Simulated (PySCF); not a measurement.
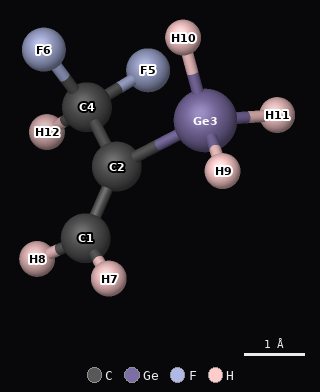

This is the input geometry for a relaxation of C3H6F2Ge. A ball-and-stick model, seen from a free direction.

The start comes from GFN2-xTB. Its atoms were then displaced at random by about 0.01 Å.

All numbers below come from PySCF, PBE0-D3(BJ)/def2-SVP geometry optimisation, gas phase.

```xyz
12

C    -0.9984   -1.1744   -0.7773
C    -0.3144   -0.2259   -0.1659
Ge    1.6153   -0.0177   -0.1647
C    -0.9155    0.8339    0.6730
F    -0.3178    2.0114    0.4418
F    -0.7394    0.5639    1.9893
H    -0.5236   -1.9183   -1.3619
H    -2.0820   -1.1812   -0.7390
H     2.2348   -1.2463   -0.7192
H     2.0971    0.1828    1.2532
H     2.0063    1.1621   -0.9740
H    -2.0226    0.9813    0.5357
```

### Where does the relaxation end?

Over 7 geometry steps the energy falls by 19.1 kJ/mol. The largest move after the best rigid fit is that of F5, 0.26 Å. Largest moves by element: F 0.26 Å, H 0.18 Å, C 0.10 Å, Ge 0.08 Å. Some distances before and after: Ge3–H11 1.483 → 1.537 Å, C1–H7 1.059 → 1.094 Å, Ge3–H10 1.511 → 1.536 Å, C4–H12 1.125 → 1.105 Å. Bond angles that change, for instance: Ge3–C2–C4 109.1° → 117.7°, C1–C2–C4 124.5° → 120.0°, C1–C2–Ge3 126.4° → 122.4°.

Step by step:

```json
{"step": "0", "E − E(0), kJ/mol": "0.00"}
{"step": "1", "E − E(0), kJ/mol": "-17.54"}
{"step": "2", "E − E(0), kJ/mol": "-18.56"}
{"step": "3", "E − E(0), kJ/mol": "-18.77"}
{"step": "4", "E − E(0), kJ/mol": "-18.94"}
{"step": "5", "E − E(0), kJ/mol": "-19.03"}
{"step": "6", "E − E(0), kJ/mol": "-19.07"}
{"step": "7", "E − E(0), kJ/mol": "-19.07"}
```

The structure at the end:

```xyz
12

C    -0.9587   -1.1047   -0.7666
C    -0.2760   -0.1643   -0.1079
Ge    1.6773   -0.0604   -0.1575
C    -1.0065    0.8589    0.7036
F    -0.5595    2.1015    0.3962
F    -0.7654    0.6696    2.0226
H    -0.4607   -1.8817   -1.3541
H    -2.0552   -1.1390   -0.7433
H     2.1760   -1.3612   -0.8108
H     2.2432    0.0725    1.2638
H     2.1250    1.1447   -1.0000
H    -2.0999    0.8359    0.5452
```

After the run, drawn alike:

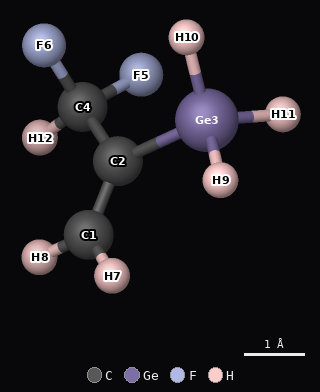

The PBE0-D3(BJ)/def2-SVP geometry optimisation behind this (12 atoms in its input) took 65 s on one thread of Arm Neoverse V1, with a peak memory of 0.52 GiB. The host was shared with other jobs, which can slow a run.
